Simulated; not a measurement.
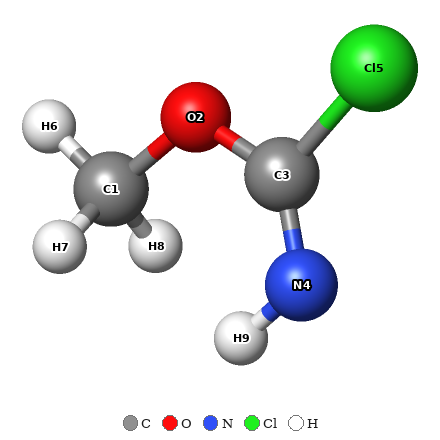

The system is C₂H₄ClNO, SMILES COC(=N)Cl; the picture shows the reference structure. Coordinates scanned: (1) angle C1–O2–C3 (carried through 180); (2) change of the bonds O2–C1, O2–C3, all alike. Nothing is relaxed (all other coordinates rigid). The grid has 9 × 9 points. Points are written as (first, second). All energies are given in eV relative to the relaxed molecule at the same level. Energies and slopes of some neighbouring points disagree (a jump in structure or state, or too coarse a mesh). The calculation used RKS CAM-B3LYP-D4/def2-SVP.

Its coordinates:

```yaml
atoms:
  - { symbol: C, position_ang: [-0.9685, -0.6615, 0.0440] }
  - { symbol: O, position_ang: [-0.5605, 0.6628, -0.2277] }
  - { symbol: C, position_ang: [0.7475, 0.9334, -0.1432] }
  - { symbol: N, position_ang: [1.7139, 0.1912, 0.1456] }
  - { symbol: Cl, position_ang: [0.9989, 2.6074, -0.5165] }
  - { symbol: H, position_ang: [-2.0574, -0.6812, -0.0755] }
  - { symbol: H, position_ang: [-0.7108, -0.9555, 1.0749] }
  - { symbol: H, position_ang: [-0.5124, -1.3733, -0.6637] }
  - { symbol: H, position_ang: [1.4379, -0.7696, 0.3450] }
```

Range: angle C1–O2–C3 (carried through 180) from 99.4 to 260.6°; change of the bonds O2–C1, O2–C3, all alike from −0.151 to 0.234 Å.

> Predict the map.

The lowest grid point is at (119.5°, −0.007 Å), 0.006 eV from the relaxed molecule at the same level. Some other grid points that lie below all their computed neighbours, which need not make them true minima: (220.3°, −0.007 Å) (0.33 eV higher). The highest grid point, (260.6°, −0.151 Å), lies 14.04 eV above the lowest.

| second ↓, first → | 99.4 | 119.5 | 139.7 | 159.8 | 180.0 | 200.2 | 220.3 | 240.5 | 260.6 |
| --- | --- | --- | --- | --- | --- | --- | --- | --- | --- |
| 0.234 | 1.50 | 1.46 | 1.98 | 2.62 | 2.94 | 2.66 | 2.00 | 1.60 | 3.82 |
| 0.186 | 1.13 | 1.02 | 1.53 | 2.14 | 2.44 | 2.16 | 1.53 | 1.21 | 3.97 |
| 0.138 | 0.84 | 0.62 | 1.11 | 1.71 | 1.99 | 1.71 | 1.10 | 0.89 | 4.29 |
| 0.089 | 0.64 | 0.29 | 0.75 | 1.33 | 1.59 | 1.31 | 0.72 | 0.66 | 4.85 |
| 0.041 | 0.57 | 0.08 | 0.50 | 1.05 | 1.29 | 1.02 | 0.46 | 0.57 | 5.69 |
| −0.007 | 0.68 | 0.01 | 0.38 | 0.90 | 1.12 | 0.85 | 0.34 | 0.67 | 6.89 |
| −0.055 | 1.03 | 0.13 | 0.45 | 0.94 | 1.13 | 0.86 | 0.41 | 1.01 | 8.58 |
| −0.103 | 1.68 | 0.52 | 0.76 | 1.21 | 1.39 | 1.12 | 0.74 | 1.66 | 10.91 |
| −0.151 | 2.74 | 1.27 | 1.41 | 1.82 | 1.96 | 1.70 | 1.41 | 2.73 | 14.05 |

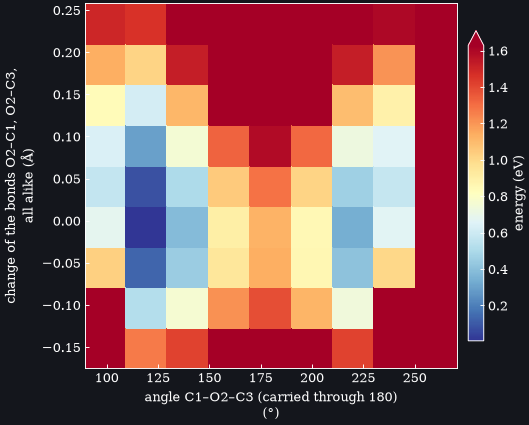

Drawn: one coloured cell a grid point, one colour for all values above the top of the scale.

The whole map (81 points run) took 16 min on 1 thread of Intel(R) Xeon(R) Processor @ 2.50GHz (Skylake/Cascade Lake), on a shared host.
